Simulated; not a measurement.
C2H2FGa

The calculation's input:

```
crystal:
  periodic: [false, false, false]
  atoms:
    - {symbol: F, position_ang: [-0.223366, -2.323813, 0.540829]}
    - {symbol: Ga, position_ang: [-0.911584, -1.105785, 1.681981]}
    - {symbol: C, position_ang: [0.426569, 0.292098, -0.767250]}
    - {symbol: C, position_ang: [0.168744, 1.397279, -0.379676]}
    - {symbol: H, position_ang: [0.636120, -0.707654, -1.076099]}
    - {symbol: H, position_ang: [-0.054483, 2.383875, -0.045885]}
basis:
  gaussian: {orbitals: def2-TZVPP}
hamiltonian: {xc: pbe0, dispersion: d4}
output: {orbitals: {seedname: orbitals}}
```

Run with:

```sh
dft run in.yaml --threads 2 --pin off --events-out ev --progress --plain --max-ram 4352MiB
```

Geometry: PBE0-D4/def2-TZVP; at this geometry the atoms fall into two loosely joined parts.

The calculation used RKS PBE0-D4/def2-TZVPP.

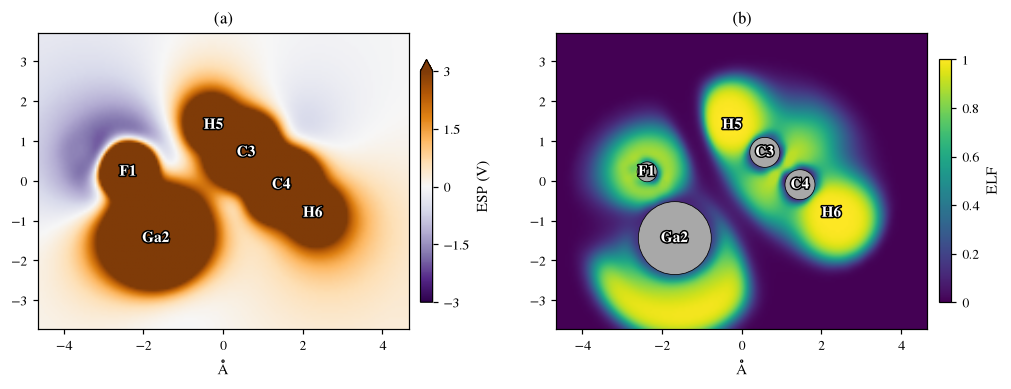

Figure 1. (a) electrostatic potential; (b) electron localisation function on the molecular plane. Grey discs cover the atomic cores in the ELF map.

Q: Interpret the plot.

A:
- The section cuts through F, Ga, C and H sites.
- C–C (1.20 Å): the ELF peaks at about 0.85 between the atoms; a multiple bond.
- Ga–F (1.81 Å): the ELF peaks at about 0.85 in the valence shell of F, 0.5 Å from its nucleus, and is about 0.15 at the midpoint.
- C–H (1.07 Å): the ELF climbs to about 1 towards the hydrogen, as it does in any bond to H (a covalent bond by its length).
- The ELF also peaks beside F1, away from the bonds: lone-pair regions.
- In this plane, outside the dense part of the molecule, the potential is most negative (−2.0 V) near F1.

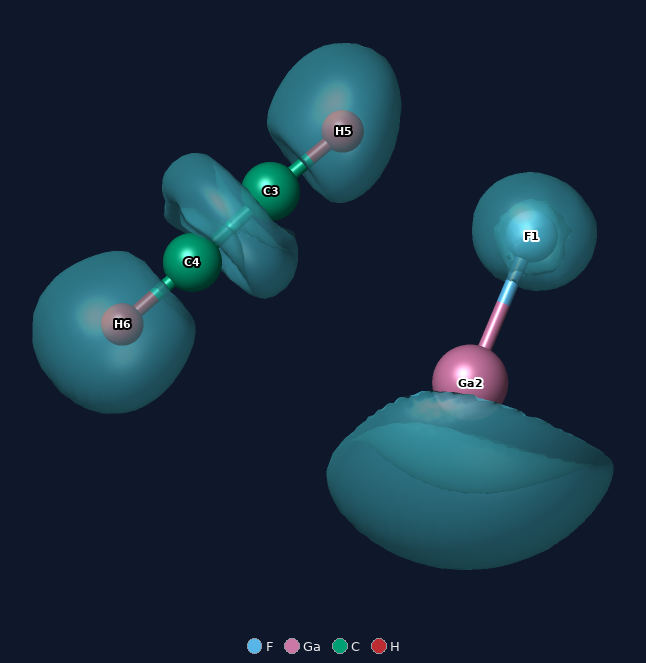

Figure 2. Isosurface of the electron localisation function at 0.8 (cyan), seen across its widest extent. Only the valence region is drawn (cores and ρ < 0.01 e/Å³ removed).

Q: What do the ELF domains correspond to?

A: The ELF exceeds this value in one region between bonded C–C atoms (shared pairs), two regions around hydrogen nuclei, one lobe on Ga, pointing away from the bonds (lone pairs) and one region wrapped around F (its valence shell).

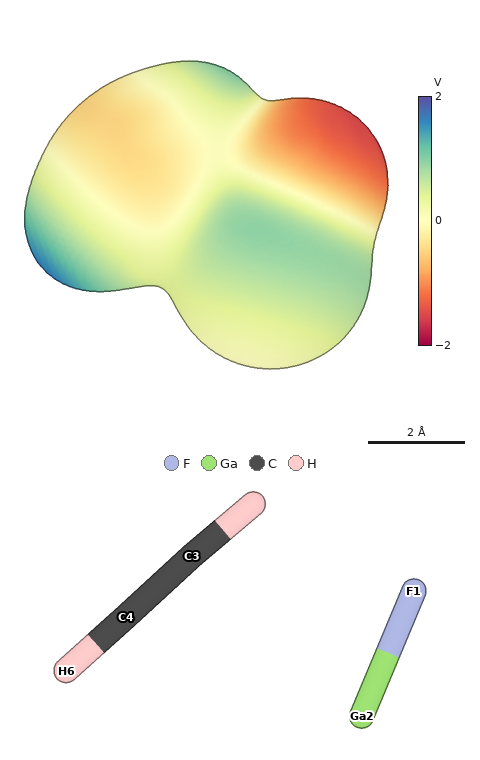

Figure 3. The molecular electrostatic potential painted on the density surface at 0.001 e/bohr³, seen across its widest extent; the colour scale runs from red (negative) to blue (positive). The bare structure is drawn below in the same view.

Q: Which sites attract a positive test charge, and which a negative one?

A: A positive charge is drawn to the negative regions and a negative charge to the positive ones. The most negative region (about −1.5 V) lies over F1, the most positive (about +1.6 V) over H6.

Run time: the PBE0-D4/def2-TZVPP single point behind this (6 atoms in its input) took 7.5 s of wall time on 2 threads of AMD EPYC 7571. The host was shared, so the time is rough. The program was a development build.
